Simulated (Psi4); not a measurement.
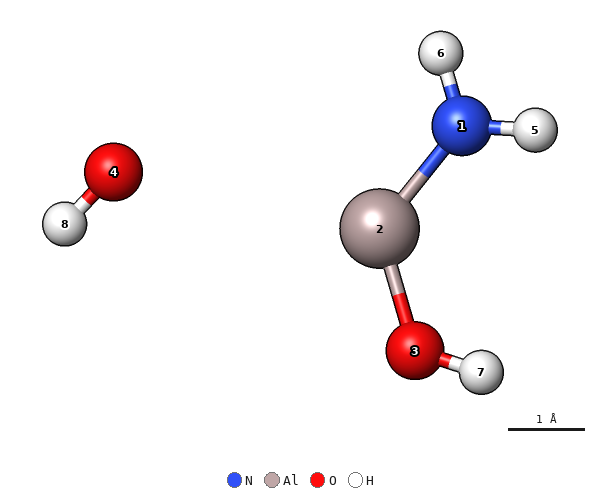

**Figure 1.** The input geometry (ball-and-stick view, seen at a tilt; atoms are numbered from 1 in the order of the input). Sticks mark near contacts. Bond lengths as drawn: Al–N 1.76 Å, Al–O 1.69 Å, H–N 1.01 Å and H–O 0.95 to 0.96 Å.

# Single-point calculation of AlNH₄O₂ (part 1 of 2)

- system: AlNH₄O₂
- method: MP2/def2-TZVP, UHF (Psi4 1.11)

## Input (job.dat)
```
memory 1600 mb

molecule m {
  0 1
  N
  Al 1 R2
  O 2 R3 1 A3
  O 2 R4 3 A4 1 D4
  H 1 R5 2 A5 3 D5
  H 1 R6 5 A6 2 D6
  H 3 R7 2 A7 1 D7
  H 4 R8 2 A8 3 D8

  R2 = 1.759589
  R3 = 1.694853
  A3 = 123.56696
  R4 = 3.7219
  A4 = 118.81137
  D4 = 179.99969
  R5 = 1.005194
  A5 = 125.96494
  D5 = 0.00581
  R6 = 1.006487
  A6 = 110.52471
  D6 = 179.99265
  R7 = 0.954268
  A7 = 124.75787
  D7 = 0.00327
  R8 = 0.955095
  A8 = 122.20024
  D8 = 0.00329
  symmetry c1
}

set {
  reference uhf
  guess_mix true
  num_frozen_docc 8
}

set reference uhf
set stability_analysis follow
set max_attempts 5
energy("scf/def2-TZVP")
set stability_analysis none
set guess read
set guess_mix false

energy("mp2/def2-TZVP")
```

Hardware: 1 thread of Intel Xeon (Granite Rapids), 64 GiB of memory available, shared host.

Command:
```bash
psi4 -n 1 job.dat job.out
```

## What the program printed
```
Psi4 1.11 release

   => Loading Basis Set <=

    Name: DEF2-TZVP
    Role: ORBITAL
    Keyword: BASIS

         ---------------------------------------------------------
                                   SCF
                              UHF Reference
                        1 Threads,   1525 MiB Core
         ---------------------------------------------------------

  ==> Geometry <==

    Molecular point group: c1
    Full point group: C1

    Geometry (in Angstrom), charge = 0, multiplicity = 1:

       Center              X                  Y                   Z               Mass
    ------------   -----------------  -----------------  -----------------  -----------------
         N            0.000001145571    -0.406039828956    -1.974326190754    14.003074004430
         AL           0.000001145571    -0.406039828956    -0.214737190754    26.981538530000
         O            0.000001145571    -1.818259514182     0.722365926446    15.994914619570
         O           -0.000016499057     2.891668868551     1.510851681508    15.994914619570
         H           -0.000081354436    -1.219620242392    -2.564666670226     1.007825032230
         H            0.000207160829     0.433155026076    -2.529995187565     1.007825032230
         H            0.000045890037    -2.705053818498     0.369912701670     1.007825032230
         H            0.000025388288     2.967910377751     2.462898786197     1.007825032230

  Running in c1 symmetry.

  Rotational constants: A =      0.20715  B =      0.06744  C =      0.05088 [cm^-1]
  Rotational constants: A =   6210.13284  B =   2021.84282  C =   1525.26113 [MHz]
  Nuclear repulsion =  132.116029730824948

  Charge       = 0
  Multiplicity = 1
  Electrons    = 40
  Nalpha       = 20
  Nbeta        = 20

  ==> Algorithm <==

  SCF Algorithm Type is DF.
  DIIS enabled.
  MOM disabled.
  Fractional occupation disabled.
  Guess Type is SAD.
  Energy threshold   = 1.00e-06
  Density threshold  = 1.00e-06
  Integral threshold = 1.00e-12

  ==> Primary Basis <==

  Basis Set: DEF2-TZVP
    Blend: DEF2-TZVP
    Number of shells: 62
    Number of basis functions: 154
    Number of Cartesian functions: 174
    Spherical Harmonics?: true
    Max angular momentum: 3

   => Loading Basis Set <=

    Name: (DEF2-TZVP AUX)
    Role: JKFIT
    Keyword: DF_BASIS_SCF

  ==> Integral Setup <==

  DFHelper Memory: AOs need 0.070 GiB; user supplied 1.118 GiB.
  SCF_SUBTYPE=INCORE selected. In-core MEM_DF algorithm will be used.
  Using in-core AOs.

  ==> MemDFJK: Density-Fitted J/K Matrices <==

    J tasked:                   Yes
    K tasked:                   Yes
    wK tasked:                   No
    Memory [MiB]:              1144
    Algorithm:                 Core
    Schwarz Cutoff:           1E-12
    Mask sparsity (%):      16.7229
    Fitting Condition:        1E-10

   => Auxiliary Basis Set <=

  Basis Set: (DEF2-TZVP AUX)
    Blend: DEF2-UNIVERSAL-JKFIT
    Number of shells: 137
    Number of basis functions: 431
    Number of Cartesian functions: 514
    Spherical Harmonics?: true
    Max angular momentum: 4

  Minimum eigenvalue in the overlap matrix is 4.0371704581E-03.
  Reciprocal condition number of the overlap matrix is 6.5167277008E-04.
    Using symmetric orthogonalization.

  ==> Pre-Iterations <==

  SCF Guess: Superposition of Atomic Densities via on-the-fly atomic UHF (no occupation information).

   -------------------------
    Irrep   Nso     Nmo
   -------------------------
     A        154     154
   -------------------------
    Total     154     154
   -------------------------

  ==> Iterations <==

                           Total Energy        Delta E     RMS |[F,P]|

   @DF-UHF iter SAD:  -446.63134242228244   -4.46631e+02   0.00000e+00
  Mixing beta HOMO/LUMO orbitals (20,21)
   @DF-UHF iter   1:  -448.03403493999377   -1.40269e+00   6.23350e-03 DIIS/ADIIS
   @DF-UHF iter   2:  -447.45225954019520    5.81775e-01   8.59119e-03 DIIS/ADIIS
   @DF-UHF iter   3:  -447.50354790707314   -5.12884e-02   1.07452e-02 DIIS/ADIIS
   @DF-UHF iter   4:  -448.34137703591284   -8.37829e-01   2.63332e-03 DIIS/ADIIS
   @DF-UHF iter   5:  -448.42020372834628   -7.88267e-02   3.02794e-04 DIIS/ADIIS
   @DF-UHF iter   6:  -448.42345825188102   -3.25452e-03   1.54736e-04 DIIS/ADIIS
   @DF-UHF iter   7:  -448.42442067598182   -9.62424e-04   1.19852e-04 DIIS/ADIIS
   @DF-UHF iter   8:  -448.42495598869073   -5.35313e-04   4.51139e-05 DIIS
   @DF-UHF iter   9:  -448.42513898092182   -1.82992e-04   2.88362e-05 DIIS
   @DF-UHF iter  10:  -448.42521102481555   -7.20439e-05   2.95932e-05 DIIS
   @DF-UHF iter  11:  -448.42532637575505   -1.15351e-04   2.12178e-05 DIIS
   @DF-UHF iter  12:  -448.42545501776573   -1.28642e-04   1.23115e-05 DIIS
   @DF-UHF iter  13:  -448.42551221431916   -5.71966e-05   9.81575e-06 DIIS
   @DF-UHF iter  14:  -448.42556024736200   -4.80330e-05   9.11482e-06 DIIS
   @DF-UHF iter  15:  -448.42556898811119   -8.74075e-06   1.04015e-05 DIIS
   @DF-UHF iter  16:  -448.42559094877004   -2.19607e-05   7.68955e-06 DIIS
   @DF-UHF iter  17:  -448.42561392559810   -2.29768e-05   6.69384e-06 DIIS
   @DF-UHF iter  18:  -448.42562121004067   -7.28444e-06   2.53713e-06 DIIS
   @DF-UHF iter  19:  -448.42562563646146   -4.42642e-06   7.62092e-06 DIIS
   @DF-UHF iter  20:  -448.42562746352422   -1.82706e-06   6.43163e-06 DIIS
   @DF-UHF iter  21:  -448.42562894971473   -1.48619e-06   4.40117e-06 DIIS
   @DF-UHF iter  22:  -448.42563045034842   -1.50063e-06   2.56176e-06 DIIS
   @DF-UHF iter  23:  -448.42563107972870   -6.29380e-07   2.10950e-06 DIIS
   @DF-UHF iter  24:  -448.42563124033853   -1.60610e-07   1.13923e-06 DIIS
   @DF-UHF iter  25:  -448.42563126736547   -2.70269e-08   3.70956e-07 DIIS
  Energy and wave function converged.

    Negative totally symmetric eigenvalue detected: -0.182405
    Wavefunction unstable!
    Lowest UHF->UHF stability eigenvalues:
       A -0.182405

    Rotating orbitals by 0.5 * pi / 2 radians along unstable eigenvector.
    Running SCF again with the rotated orbitals.
   @DF-UHF iter  26:  -448.23329646162119   -4.48233e+02   3.10772e-03 DIIS/ADIIS
   @DF-UHF iter  27:  -448.47708670117225   -2.43790e-01   2.02982e-03 DIIS/ADIIS
   @DF-UHF iter  28:  -448.52233233391797   -4.52456e-02   3.85308e-04 DIIS/ADIIS
   @DF-UHF iter  29:  -448.52883368291367   -6.50135e-03   1.71926e-04 DIIS/ADIIS
   @DF-UHF iter  30:  -448.52983819628594   -1.00451e-03   8.48844e-05 DIIS
   @DF-UHF iter  31:  -448.53020587867331   -3.67682e-04   5.27384e-05 DIIS
   @DF-UHF iter  32:  -448.53036398191932   -1.58103e-04   3.10476e-05 DIIS
   @DF-UHF iter  33:  -448.53042901322692   -6.50313e-05   1.86489e-05 DIIS
   @DF-UHF iter  34:  -448.53046202980249   -3.30166e-05   7.57701e-06 DIIS
   @DF-UHF iter  35:  -448.53046660207985   -4.57228e-06   3.20907e-06 DIIS
   @DF-UHF iter  36:  -448.53046703711408   -4.35034e-07   1.34494e-06 DIIS
   @DF-UHF iter  37:  -448.53046710995693   -7.28429e-08   4.99391e-07 DIIS
    Wavefunction stable under totally symmetric rotations.
    Lowest totally symmetric eigenvalue: 0.003180
    Lowest UHF->UHF stability eigenvalues:
       A 0.003180

    Stability analysis over.

  ==> Post-Iterations <==

   @Spin Contamination Metric:   9.909465349E-01
   @S^2 Expected:                0.000000000E+00
   @S^2 Observed:                9.909465349E-01
   @S   Expected:                0.000000000E+00
   @S   Observed:                0.000000000E+00

    Orbital Energies [Eh]
    ---------------------

    Alpha Occupied:

       1A    -58.459061     2A    -20.585512     3A    -20.525270
       4A    -15.520261     5A     -4.875847     6A     -3.191897
       7A     -3.188046     8A     -3.187202     9A     -1.295517
      10A     -1.226493    11A     -1.107328    12A     -0.680183
      13A     -0.639454    14A     -0.633032    15A     -0.586891
      16A     -0.506607    17A     -0.504723    18A     -0.489859
      19A     -0.397507    20A     -0.296338

    Alpha Virtual:

      21A      0.088244    22A      0.096386    23A      0.125538
      24A      0.132122    25A      0.149117    26A      0.205727
      27A      0.210425    28A      0.213075    29A      0.288064
      30A      0.293311    31A      0.317957    32A      0.329701
      33A      0.362292    34A      0.382904    35A      0.401378
      36A      0.501464    37A      0.534215    38A      0.554985
      39A      0.568757    40A      0.610003    41A      0.621541
      42A      0.628421    43A      0.669554    44A      0.676607
      45A      0.709149    46A      0.711193    47A      0.717581
      48A      0.738016    49A      0.765435    50A      0.781334
      51A      0.833786    52A      0.864114    53A      0.886467
      54A      0.919991    55A      0.941144    56A      0.947324
      57A      0.979634    58A      1.008035    59A      1.018439
      60A      1.031653    61A      1.036842    62A      1.054876
      63A      1.304249    64A      1.306357    65A      1.316885
      66A      1.381110    67A      1.483037    68A      1.529168
      69A      1.571341    70A      1.644617    71A      1.676995
      72A      1.706252    73A      1.772600    74A      1.788397
      75A      1.821354    76A      1.849415    77A      1.891376
      78A      1.971355    79A      2.011870    80A      2.129279
      81A      2.174853    82A      2.224293    83A      2.229009
      84A      2.243182    85A      2.309718    86A      2.315030
      87A      2.359173    88A      2.373023    89A      2.390513
      90A      2.435523    91A      2.497563    92A      2.578893
      93A      2.623660    94A      2.724942    95A      2.736526
      96A      2.787333    97A      2.907615    98A      2.959489
      99A      2.984220   100A      3.005608   101A      3.057626
     102A      3.130153   103A      3.135431   104A      3.188280
     105A      3.200234   106A      3.294532   107A      3.517950
     108A      3.641290   109A      3.791136   110A      4.084190
     111A      4.220522   112A      4.350913   113A      4.546090
     114A      4.677194   115A      4.702342   116A      4.822248
     117A      5.071416   118A      5.230963   119A      5.240203
     120A      5.460848   121A      5.481795   122A      5.551416
     123A      5.552189   124A      5.581517   125A      5.581841
     126A      5.600007   127A      5.624089   128A      5.632380
     129A      5.665803   130A      5.764813   131A      5.838372
     132A      5.845532   133A      5.909090   134A      5.940705
     135A      6.136596   136A      6.668034   137A      6.739763
     138A      6.748251   139A      6.789997   140A      6.850219
     141A      6.865749   142A      6.907424   143A      7.024801
     144A      7.081945   145A      7.282544   146A      7.434798
     147A      7.552587   148A      8.198038   149A      9.902033
     150A     10.109746   151A     10.492696   152A     33.045082
     153A     44.663981   154A     45.021629

    Beta Occupied:

       1A    -58.453561     2A    -20.625127     3A    -20.523435
       4A    -15.517612     5A     -4.865747     6A     -3.183745
       7A     -3.183175     8A     -3.177578     9A     -1.381984
      10A     -1.290846    11A     -1.101777    12A     -0.675837
      13A     -0.666925    14A     -0.647206    15A     -0.636141
      16A     -0.571233    17A     -0.551610    18A     -0.501937
      19A     -0.489905    20A     -0.398433

    Beta Virtual:

      21A      0.058953    22A      0.126212    23A      0.127333
      24A      0.147356    25A      0.154305    26A      0.210916
      27A      0.217617    28A      0.220130    29A      0.324408
      30A      0.326606    31A      0.346635    32A      0.358527
      33A      0.378107    34A      0.397795    35A      0.413377
      36A      0.512287    37A      0.530176    38A      0.561913
      39A      0.569489    40A      0.573650    41A      0.599601
      42A      0.632654    43A      0.658488    44A      0.679903
      45A      0.703061    46A      0.710833    47A      0.712658
      48A      0.727662    49A      0.752815    50A      0.782013
      51A      0.826348    52A      0.875894    53A      0.912861
      54A      0.924545    55A      0.949993    56A      0.965962
      57A      1.003648    58A      1.021589    59A      1.031351
      60A      1.044249    61A      1.049719    62A      1.065772
      63A      1.309701    64A      1.310591    65A      1.335417
      66A      1.386444    67A      1.481576    68A      1.482216
      69A      1.568268    70A      1.645919    71A      1.678753
      72A      1.691063    73A      1.708654    74A      1.710428
      75A      1.825091    76A      1.839944    77A      1.892023
      78A      1.974468    79A      2.013311    80A      2.133409
      81A      2.176155    82A      2.229032    83A      2.232903
      84A      2.246815    85A      2.317106    86A      2.329870
      87A      2.339990    88A      2.370388    89A      2.377146
      90A      2.425980    91A      2.498992    92A      2.581251
      93A      2.624120    94A      2.728377    95A      2.739260
      96A      2.789526    97A      2.909172    98A      2.916919
      99A      2.958159   100A      2.960141   101A      2.999839
     102A      3.125341   103A      3.130350   104A      3.139550
     105A      3.203643   106A      3.295765   107A      3.520278
     108A      3.641959   109A      3.796100   110A      4.063151
     111A      4.221580   112A      4.353537   113A      4.549173
     114A      4.677600   115A      4.702506   116A      4.823908
     117A      5.073418   118A      5.232247   119A      5.242761
     120A      5.464699   121A      5.485700   122A      5.509170
     123A      5.510544   124A      5.522345   125A      5.522460
     126A      5.600572   127A      5.624612   128A      5.633278
     129A      5.667179   130A      5.765518   131A      5.784963
     132A      5.835480   133A      5.909315   134A      5.941835
     135A      6.137861   136A      6.610010   137A      6.641524
     138A      6.669555   139A      6.773512   140A      6.790621
     141A      6.831863   142A      6.908275   143A      7.025900
     144A      7.083838   145A      7.285208   146A      7.413488
     147A      7.554902   148A      8.208005   149A      9.905490
     150A     10.119953   151A     10.495379   152A     33.047331
     153A     44.642643   154A     45.023188

    Final Occupation by Irrep:
              A
    DOCC [    20 ]
    SOCC [     0 ]
    NA   [    20 ]
    NB   [    20 ]

  @DF-UHF Final Energy:  -448.53046710995693

   => Energetics <=

    Nuclear Repulsion Energy =            132.1160297308249483
    One-Electron Energy =                -884.9521457065263803
    Two-Electron Energy =                 304.3056488657445016
    Total Energy =                       -448.5304671099569305

  UHF NO Occupations:
  HONO-2 :   18  A 1.9993188
  HONO-1 :   19  A 1.9980228
  HONO-0 :   20  A 1.1315304
  LUNO+0 :   21  A 0.8684696
  LUNO+1 :   22  A 0.0019772
  LUNO+2 :   23  A 0.0006812
  LUNO+3 :   24  A 0.0005956

Computation Completed

Properties will be evaluated at   0.000000,   0.000000,   0.000000 [a0]

Properties computed using the SCF density matrix

 Multipole Moments:

 ------------------------------------------------------------------------------------
     Multipole            Electronic (a.u.)      Nuclear  (a.u.)        Total (a.u.)
 ------------------------------------------------------------------------------------
```

The Psi4 run behind this (8 atoms in its input) needed 8.1 s (wall time) on one thread of Intel Xeon 6975P-C (Granite Rapids). The machine was shared with other jobs, which can slow a run.
